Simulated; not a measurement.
Single-point calculation of SiBr2

The run: single-point calculation of SiBr2, SMILES Br[Si]Br. Method and program: CCSD/x2c-TZVPPall, RHF, sfX2C.

The geometry comes from this level: GFN2-xTB.

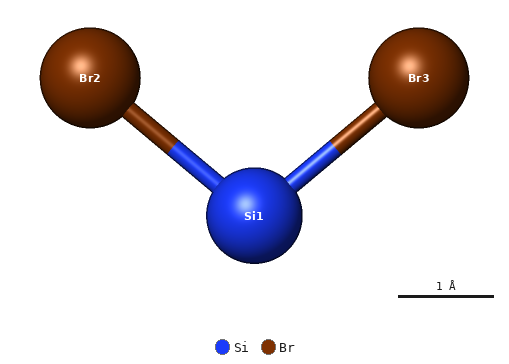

Figure 1. The structure (ball-and-stick view, seen on its broad side; atoms are numbered from 1 in the order of the input). Bond lengths as drawn: Br–Si 2.26 Å.

## The input
```yaml
crystal:
  periodic: [false, false, false]
  atoms:
    - {symbol: Si, position_ang: [0.005490, -0.007080, -0.966190]}
    - {symbol: Br, position_ang: [1.730570, -0.019010, 0.492120]}
    - {symbol: Br, position_ang: [-1.736060, 0.026090, 0.474080]}
basis:
  gaussian:
    orbitals: x2c-TZVPPall
correlation:
  method: ccsd
```

Run on 1 thread of Arm Neoverse V2, 24 GiB of memory available, shared host.

Launch command:
```bash
dft run input.yaml --threads 1 --pin off --max-ram 3480MiB --events-out events.jsonl --progress --plain --runs-dir runs
```

## Output
```
Functional definition: HF
  name "HF"
  exchange = exact_x
  correlation = 0
902 factors; integrals over basis functions are off by at most 6.5e-4 eV
mean field evaluation 1: about -149620.8909 eV, gradient 1.6e1 eV
mean field evaluation 2: about -149620.9955 eV, gradient 1.6e1 eV
mean field evaluation 4: about -149622.0112 eV, gradient 1.8e0 eV
mean field evaluation 8: about -149622.0441 eV, gradient 2.1e-1 eV
mean field evaluation 16: about -149620.8905 eV, gradient 1.6e1 eV
mean field -149622.04462201 eV, -5498.5087223946 hartree, gradient 3.3e-6 eV, S^2 0.000000; 0 other end points of the search recorded, 0 dependent functions left out; unrestricted orbitals would lower it
23 core orbitals not correlated: weight in the atoms' cores, before any rotation towards them, 1.000 or more for the frozen orbitals, at most 0.000 for the correlated occupied ones
reference -149622.04462201 eV, -5498.5087223946 hartree; 19, 19 occupied and 96, 96 virtual orbitals, 902 factors
second order -17.76017801 eV of doubles, -0.00000000 eV of singles
cycle   1  -17.67435449 eV  change    8.6e-2 eV  update   9.5e-2
cycle   2  -18.11930035 eV  change   -4.4e-1 eV  update   3.0e-2
cycle   3  -18.19814242 eV  change   -7.9e-2 eV  update   1.7e-2
cycle   4  -18.17118381 eV  change    2.7e-2 eV  update   4.7e-3
cycle   5  -18.17262666 eV  change   -1.4e-3 eV  update   2.0e-3
cycle   6  -18.17291086 eV  change   -2.8e-4 eV  update   6.3e-4
cycle   7  -18.17242964 eV  change    4.8e-4 eV  update   2.3e-4
cycle   8  -18.17250185 eV  change   -7.2e-5 eV  update   7.5e-5
cycle   9  -18.17251317 eV  change   -1.1e-5 eV  update   2.6e-5
Total energy: -149640.21713519 eV, -5499.1765499359 hartree
Relativity: scalar
```

## Results in brief

```tsv
quantity	value
outcome	converged
total energy	−5499.176550 hartree
SCF energy	−5498.508722 hartree
MP2 energy	−5499.161397 hartree
CCSD energy	−5499.176550 hartree
correlation energy	−0.667828 hartree
basis functions	138
T1 diagnostic	0.011
SCF solution under orbital rotations	stable within restricted orbitals
wall time	9.9 s
peak memory	0.55 GiB
```
